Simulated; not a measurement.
A series of calculations on CHFOSi

## 1. Relaxation

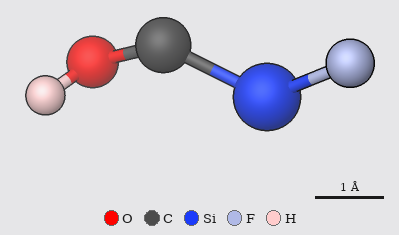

Starting structure of CHFOSi. The picture is a ball-and-stick view, seen at a tilt.

The run was meant to prepare an end point of a later path (torsion) calculation, from a guessed geometry; whether the relaxed structure still is that end point isn't judged here.

Level of theory: RKS PBE/def2-SVP.

The input:
```yaml
crystal:
  periodic: [false, false, false]
  atoms:
    - { symbol: O, position_ang: [0.58927, 1.42145, 0.34728] }
    - { symbol: C, position_ang: [-0.07017, 0.27013, 0.42258] }
    - { symbol: Si, position_ang: [0.08645, -1.20741, -0.45024] }
    - { symbol: F, position_ang: [-0.71334, -2.57814, -0.15736] }
    - { symbol: H, position_ang: [0.10779, 2.09397, -0.16226] }
basis:
  gaussian: { orbitals: def2-SVP }
hamiltonian:
  xc: pbe
relax:
  f_tol: 0.015
  max_steps: 40
output:
  orbitals: {}
```

Run as
```bash
dft run input.yaml --threads 1 --pin off --max-ram 2048MiB --backend cpu --events-out ev --progress --plain --runs-dir out
```

Question: Where does the relaxation end?

Answer: The largest move after the best rigid fit is that of F4, 0.26 Å. By element the largest moves are F 0.26 Å, Si 0.25 Å, C 0.24 Å, O 0.15 Å, H 0.10 Å. Some distances before and after: Si3–F4 1.614 → 1.657 Å, O1–C2 1.329 → 1.289 Å, C2–Si3 1.723 → 1.763 Å, O1–H5 0.971 → 0.992 Å. Among the angles between lasting bonds that change: O1–C2–Si3 132.0° → 148.8°, C2–Si3–F4 126.3° → 110.1°. The energy falls by 24.5 kJ/mol in 9 geometry steps. Largest force component: 1.5 eV/Å at the start, 0.0091 eV/Å at the end. Cost: 30 s on 1 thread of Arm Neoverse N1 (shared host), peak memory 0.16 GiB.

The structure at the end:

```xyz
5

O     0.4945    1.4171    0.4571
C     0.0541    0.2288    0.2225
Si    0.2697   -1.3300   -0.5720
F    -0.8505   -2.4137   -0.0111
H     0.0321    2.0978   -0.0965
```

After the run, drawn alike:

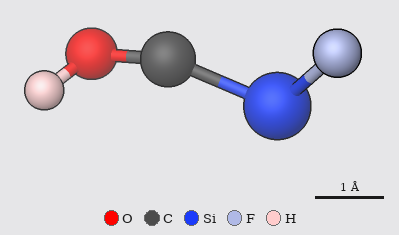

## 2. Relaxation

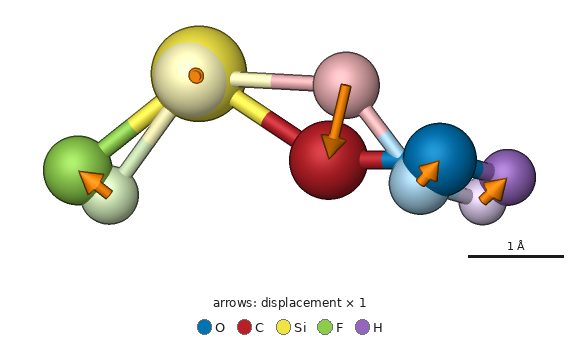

This is a relaxation of CHFOSi. The starting structure is drawn faded, the final one solid; orange arrows show the displacements, at their true length. The two geometries are superimposed by the best rigid fit.

Style: ball-and-stick. Shown at a tilt.

The run was meant to prepare an end point of a later path (torsion) calculation, from a guessed geometry; whether the relaxed structure still is that end point isn't judged here.

Computed with RKS PBE/def2-SVP. Set-up: no spin polarisation; force threshold 0.015 eV/Å; at most 40 steps.

### Describe the change and its energy.

Over 19 accepted moves (23 points after the start) the energy falls by 36.4 kcal/mol. The largest force component goes from 4.3 to 0.0044 eV/Å. The line search rejected the trial steps at points 8, 14, 17, 21 of the run, counted from 0. The largest move after the best rigid fit is that of the C atom, 0.82 Å. Largest moves by element: C 0.82 Å, F 0.43 Å, H 0.38 Å, O 0.33 Å, Si 0.16 Å. Some distances before and after: F–Si 1.614 → 1.656 Å, C–O 1.329 → 1.289 Å, C–Si 1.723 → 1.763 Å, H–O 0.971 → 0.992 Å. Among the angles between lasting bonds that change: O–C–Si 132.0° → 148.8°, C–Si–F 126.3° → 110.1°. Among other motions, groups turn about C–Si by about 165°, C–O by about 160°. Cost: 72 s on 1 thread of Arm Neoverse N1, on a shared host, peak memory 0.16 GiB.

## 3. Path

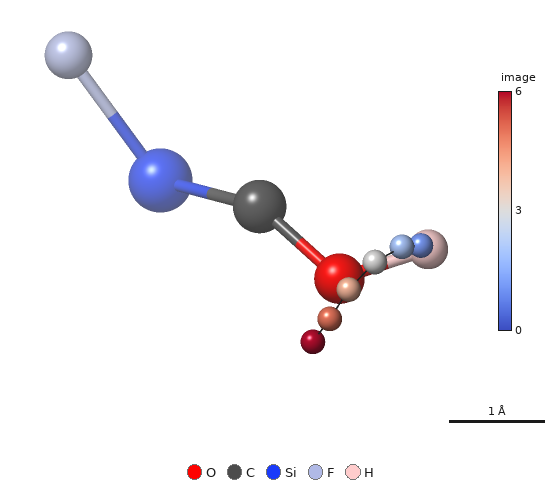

A nudged-elastic-band calculation for CHFOSi. Images are numbered from 0 (start) to 6 (end). The start is drawn whole; smaller spheres mark the moving atoms (H) in the later images, joined by lines and coloured by the number of the image. A ball-and-stick model, seen from a free direction.

Computed with RKS PBE/def2-SVP. Set-up: 5 movable images; climbing image; force threshold 0.05 eV/Å; iteration limit 60; starting path by image-dependent pair potential.

**Describe the path and its energy.**

The motion is a rotation about the C–Si bond by about 20°, with a turn of about 160° about C–O. No bond forms or breaks between the ends. Among the angles between lasting bonds that change up to the highest image: C–Si–F 110.1° → 118.2°, O–C–Si 148.8° → 141.4°. The two ends have the same energy, and the highest point, image 3, lies 0.80 eV above the start. The band converged in 5 iterations, with a climbing image at the top.

Cost: 63 s on 1 thread of Arm Neoverse N1, on a shared host, peak memory 0.12 GiB.
